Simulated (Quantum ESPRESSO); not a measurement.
# 1T-PtSSe, 1 layer: a series in biaxial strain, part 3 of 7

Aim: how the results for 1T-PtSSe, 1 layer change with biaxial strain.

Quantum ESPRESSO 7.5; plane-wave DFT, PBE, GBRV ultrasoft pseudopotentials.

So far. Step 2 (Relaxing cell and ions of the reference):  The last row is no step: it is a fresh SCF in the final cell with a new plane-wave basis, +0 meV from the row before. Step 3 (Relaxing the ions, -4 %): The relaxation lowers the energy by 33 meV an atom.

## 4. Ground state, -4 %

The self-consistent run of this member.

The input, m0.scf.in:

```
&control
  prefix = 'm0.scf'
  outdir = './out'
  pseudo_dir = './pseudo'
  calculation = 'scf'
  tprnfor = .true.
  tefield = .true.
  dipfield = .true.
/
&system
  ibrav = 0
  nat = 3
  ntyp = 3
  ecutwfc = 40
  ecutrho = 200
  occupations = 'smearing'
  smearing = 'fd'
  degauss = 0.002
  edir = 3
  emaxpos = 0.97
  eopreg = 0.04
  eamp = 0.0
  nbnd = 18
/
&electrons
  conv_thr = 1e-09
  mixing_beta = 0.4
  electron_maxstep = 120
  mixing_mode = 'plain'
/
ATOMIC_SPECIES
  Se  78.9710  se_pbe_v1.uspp.F.UPF
  Pt  195.0840  pt_pbe_v1.4.uspp.F.UPF
  S   32.0600  s_pbe_v1.4.uspp.F.UPF
CELL_PARAMETERS angstrom
  3.51168287232000 0.00000000000000 0.00000000000000
  -1.75584143616000 3.04120657728000 0.00000000000000
  0.00000000000000 0.00000000000000 17.12240764700000
ATOMIC_POSITIONS crystal
  Se  0.666666666700 0.333333333300 0.422517124300
  Pt  0.000000000000 0.000000000000 0.506237514600
  S   0.333333333300 0.666666666700 0.580985616900
K_POINTS automatic
  12 12 1 0 0 0
```

Started as:

```console
$ OMP_NUM_THREADS=1 mpirun -n 8 pw.x -nk 8 -in m0.scf.in > m0.scf.out
```

Log:

```text
[banner, memory and clock lines left out]
Program PWSCF v.7.5 starts
[citation notice left out]

[...]
bravais-lattice index     =            0
     lattice parameter (alat)  =       6.6361  a.u.
     unit-cell volume          =    1234.0213 (a.u.)^3
     number of atoms/cell      =            3
     number of atomic types    =            3
     number of electrons       =        28.00
     number of Kohn-Sham states=           18
     kinetic-energy cutoff     =      40.0000  Ry
     charge density cutoff     =     200.0000  Ry
     scf convergence threshold =      1.0E-09
     mixing beta               =       0.4000
     number of iterations used =            8  plain     mixing
     Exchange-correlation=  SLA  PW   PBX  PBC
                           (   1   4   3   4   0   0   0)

[...]
PseudoPot. # 1 for Se read from file:
     ./pseudo/se_pbe_v1.uspp.F.UPF
     Pseudo is Ultrasoft + core correction, Zval =  6.0
     Generated by new atomic code, or converted to UPF format
     Using radial grid of  877 points,  6 beta functions with:
                l(1) =   0
                l(2) =   0
                l(3) =   1
                l(4) =   1
                l(5) =   2
                l(6) =   2
     Q(r) pseudized with  8 coefficients,  rinner =    1.300   1.300   1.300
                                                       1.300   1.300

     PseudoPot. # 2 for Pt read from file:
     ./pseudo/pt_pbe_v1.4.uspp.F.UPF
     Pseudo is Ultrasoft + core correction, Zval = 16.0
     Generated by new atomic code, or converted to UPF format
     Using radial grid of  985 points,  6 beta functions with:
                l(1) =   0
                l(2) =   0
                l(3) =   1
                l(4) =   1
                l(5) =   2
                l(6) =   2
     Q(r) pseudized with  8 coefficients,  rinner =    1.300   1.300   1.300
                                                       1.300   1.300

     PseudoPot. # 3 for S  read from file:
     ./pseudo/s_pbe_v1.4.uspp.F.UPF
     Pseudo is Ultrasoft + core correction, Zval =  6.0
     Generated by new atomic code, or converted to UPF format
     Using radial grid of  907 points,  6 beta functions with:
                l(1) =   0
                l(2) =   0
                l(3) =   1
                l(4) =   1
                l(5) =   2
                l(6) =   2
     Q(r) pseudized with  8 coefficients,  rinner =    1.300   1.300   1.300
                                                       1.300   1.300

     atomic species   valence    mass     pseudopotential
     Se                6.00    78.97100     Se( 1.00)
     Pt               16.00   195.08400     Pt( 1.00)
     S                 6.00    32.06000     S ( 1.00)

     No symmetry found

[...]
number of k points=    74  Fermi-Dirac smearing, width (Ry)=  0.0020
[...]
Dense  grid:    58783 G-vectors     FFT dimensions: (  30,  30, 150)

     Smooth grid:    42233 G-vectors     FFT dimensions: (  27,  27, 135)

     Initial potential from superposition of free atoms

     starting charge      27.4999, renormalised to      28.0000

     negative rho (up, down):  1.843E-01 0.000E+00

     Adding external electric field

     Computed dipole along edir(3) :
        Dipole                0.0316 Ry au,          0.0803 Debye
        Dipole field          0.0003 Ry au,

        Potential amp.       -0.0200 Ry
        Total length         31.0624 bohr

     Starting wfcs are   20 randomized atomic wfcs

     per-process dynamical memory:    60.4 Mb

     Self-consistent Calculation

     iteration #  1     ecut=    40.00 Ry     beta= 0.40
     Davidson diagonalization with overlap
     ethr =  1.00E-02,  avg # of iterations =  5.2

     negative rho (up, down):  1.738E-01 0.000E+00

     Adding external electric field

     Computed dipole along edir(3) :
        Dipole               -0.0934 Ry au,         -0.2375 Debye
        Dipole field         -0.0010 Ry au,

        Potential amp.        0.0591 Ry
        Total length         31.0624 bohr

     total energy              =    -277.75297107 Ry
     estimated scf accuracy    <       1.96035909 Ry

     iteration #  2     ecut=    40.00 Ry     beta= 0.40
[...]
negative rho (up, down):  1.757E-01 0.000E+00

[...]
Dipole               -0.0656 Ry au,         -0.1667 Debye
[...]
total energy              =    -278.27787434 Ry
     estimated scf accuracy    <       1.31465023 Ry

     iteration #  3     ecut=    40.00 Ry     beta= 0.40
[...]
negative rho (up, down):  1.745E-01 0.000E+00

[...]
Dipole               -0.1740 Ry au,         -0.4421 Debye
[...]
total energy              =    -278.45943067 Ry
     estimated scf accuracy    <       0.01832376 Ry

     iteration #  4     ecut=    40.00 Ry     beta= 0.40
[...]
negative rho (up, down):  1.744E-01 0.000E+00

[...]
Dipole               -0.0632 Ry au,         -0.1606 Debye
[...]
total energy              =    -278.46058452 Ry
     estimated scf accuracy    <       0.07857757 Ry

     iteration #  5     ecut=    40.00 Ry     beta= 0.40
[...]
negative rho (up, down):  1.740E-01 0.000E+00

[...]
Dipole               -0.0793 Ry au,         -0.2017 Debye
[...]
total energy              =    -278.46501072 Ry
     estimated scf accuracy    <       0.00717990 Ry

     iteration #  6     ecut=    40.00 Ry     beta= 0.40
[...]
negative rho (up, down):  1.740E-01 0.000E+00

[...]
Dipole               -0.0837 Ry au,         -0.2127 Debye
[...]
total energy              =    -278.46584522 Ry
     estimated scf accuracy    <       0.00223963 Ry

[...]
iteration # 10     ecut=    40.00 Ry     beta= 0.40
[...]
negative rho (up, down):  1.741E-01 0.000E+00

[...]
Dipole               -0.0803 Ry au,         -0.2040 Debye
[...]
total energy              =    -278.46633594 Ry
     estimated scf accuracy    <       0.00000037 Ry

     iteration # 11     ecut=    40.00 Ry     beta= 0.40
[...]
negative rho (up, down):  1.741E-01 0.000E+00

[...]
Dipole               -0.0802 Ry au,         -0.2039 Debye
[...]
total energy              =    -278.46633602 Ry
     estimated scf accuracy    <       0.00000008 Ry

     iteration # 12     ecut=    40.00 Ry     beta= 0.40
[...]
negative rho (up, down):  1.741E-01 0.000E+00

[...]
Dipole               -0.0802 Ry au,         -0.2039 Debye
[...]
total energy              =    -278.46633604 Ry
     estimated scf accuracy    <          3.2E-09 Ry

     iteration # 13     ecut=    40.00 Ry     beta= 0.40
[...]
negative rho (up, down):  1.741E-01 0.000E+00

[...]
Dipole               -0.0803 Ry au,         -0.2040 Debye
[...]
End of self-consistent calculation

          k = 0.0000 0.0000 0.0000 (  5309 PWs)   bands (ev):

   -53.7148 -53.6745 -53.6745 -15.0924 -13.2109  -6.4106  -6.1105  -6.1105
    -3.8122  -3.8122  -2.3842  -1.6691  -0.7454  -0.7454   2.3201   2.3201
     3.8475   4.7808

          k = 0.0000 0.0962 0.0000 (  5309 PWs)   bands (ev):

   -53.7146 -53.6761 -53.6749 -15.0036 -13.2072  -6.3395  -6.1291  -6.0624
    -3.9334  -3.8706  -2.5013  -1.6580  -0.7851  -0.7205   1.8216   2.1989
     4.0263   4.9150

[...]
the Fermi energy is     0.0210 ev

!    total energy              =    -278.46633604 Ry
     estimated scf accuracy    <          4.7E-10 Ry
     smearing contrib. (-TS)   =      -0.00000000 Ry
     internal energy E=F+TS    =    -278.46633604 Ry

     The total energy is F=E-TS. E is the sum of the following terms:
     one-electron contribution =    -931.43369995 Ry
     hartree contribution      =     469.74970981 Ry
     xc contribution           =     -95.04447760 Ry
     ewald contribution        =     278.26206610 Ry
     electric field correction =       0.00006559 Ry

     convergence has been achieved in  13 iterations

     negative rho (up, down):  1.741E-01 0.000E+00

     Forces acting on atoms (cartesian axes, Ry/au):

     atom    1 type  1   force =    -0.00000006    0.00000005   -0.00011125
     atom    2 type  2   force =     0.00000010   -0.00000006    0.00002122
     atom    3 type  3   force =    -0.00000004    0.00000001    0.00009003

     Total force =     0.000145     Total SCF correction =     0.000060
     SCF correction compared to forces is large: reduce conv_thr to get better values

[...]
```

Elapsed: 30 s, on 8 MPI ranks of Arm Neoverse V1, shared host; peak memory 0.84 GiB; 4 min of CPU time.

Numbers from this step:

```
free energy                          : -3788.7275 eV
Fermi energy                         : 0.021 eV
dipole along the normal              : -0.04247 e·Å
valence top, on the run's zero       : -0.7205 eV
conduction bottom, on the run's zero : 0.6532 eV
gap by band count                    : 1.374 eV
```

## 5. Potential by pp.x, -4 %

plot_num = 11 writes the bare and Hartree potential, from which vacuum levels or, in a crystal, the mean potential are read.

The input, m0.pot.in:

```
&inputpp
  prefix = 'm0.scf'
  outdir = './out'
  filplot = 'm0.pot.dat'
  plot_num = 11
/
```

Started as:

```console
$ OMP_NUM_THREADS=1 mpirun -n 8 pp.x -in m0.pot.in > m0.pot.out
```

Log:

```text
[banner, memory and clock lines left out]
Program POST-PROC v.7.5 starts

          URL

     ./out/m0.scf.save/

     IMPORTANT: XC functional enforced from input :
     Exchange-correlation= PBE
                           (   1   4   3   4   0   0   0)
     Any further DFT definition will be discarded
     Please, verify this is what you really want

     negative rho (up, down):  1.741E-01 0.000E+00

     Adding external electric field

     Computed dipole along edir(3) :
        Dipole               -0.0803 Ry au,         -0.2040 Debye
        Dipole field         -0.0008 Ry au,

        Potential amp.        0.0508 Ry
        Total length         31.0624 bohr

     Calling punch_plot, plot_num =  11

     Adding external electric field

     Computed dipole along edir(3) :
        Dipole               -0.0803 Ry au,         -0.2040 Debye
        Dipole field         -0.0008 Ry au,

        Potential amp.        0.0508 Ry
        Total length         31.0624 bohr

     Writing data to file  m0.pot.dat
     Message from routine chdens:
     namelist plot not found or invalid, exiting
```

Run time: 1 s. Hardware: 8 MPI ranks; peak memory 0.09 GiB; 7.3 s of CPU time.

Read from the output:

- slope of the potential above: 1.37e-4 eV/Å
- upper vacuum line continued to the top atoms, over the valence top: 6.136 eV
- slope of the potential below: -1.07e-4 eV/Å
- lower vacuum line continued to the bottom atoms, over the valence top: 5.417 eV
- vacuum level at the upper face over the valence top of the mesh: 6.137 eV
- vacuum level at the lower face over the valence top of the mesh: 5.417 eV

Electrostatic potential energy of an electron, with the sawtooth; zero at the highest filled level of the SCF mesh. Table of potential energy, planar mean by z:

| z (Å) | potential energy, planar mean (eV) |
| --- | --- |
| 0 | 5.60 |
| 2 | 5.42 |
| 4 | 5.41 |
| 6 | 4.12 |
| 8 | -7.32 |
| 10 | -10.1 |
| 12 | 6.06 |
| 14 | 6.14 |
| 16 | 6.14 |

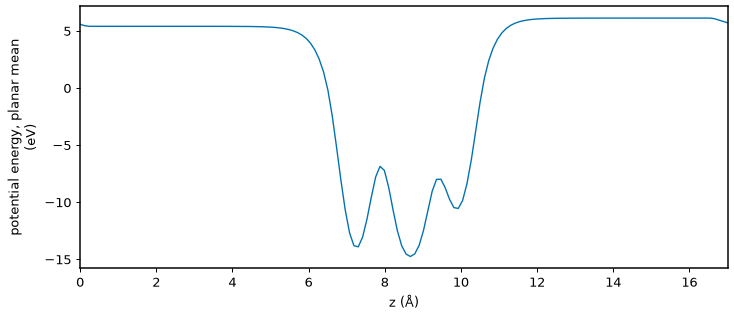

Potential energy, planar mean against z.

(Part 3 of 7 ends here.)

[Logs are printed without paths, hosts, clocks, repeated set-up lines and the standing remarks that a program may print on its own settings, such as how far it seeks lower states.]

[Hosts, paths, dates, database ids (printed as entryN), source tags and the programs' standing remarks are cut or masked in the printed files.]

[Maps of the electrostatic potential energy from the unnamed code leave out the sawtooth potential of an applied field or a dipole correction, so their vacuum need not be flat; planar profiles and work functions include it.]
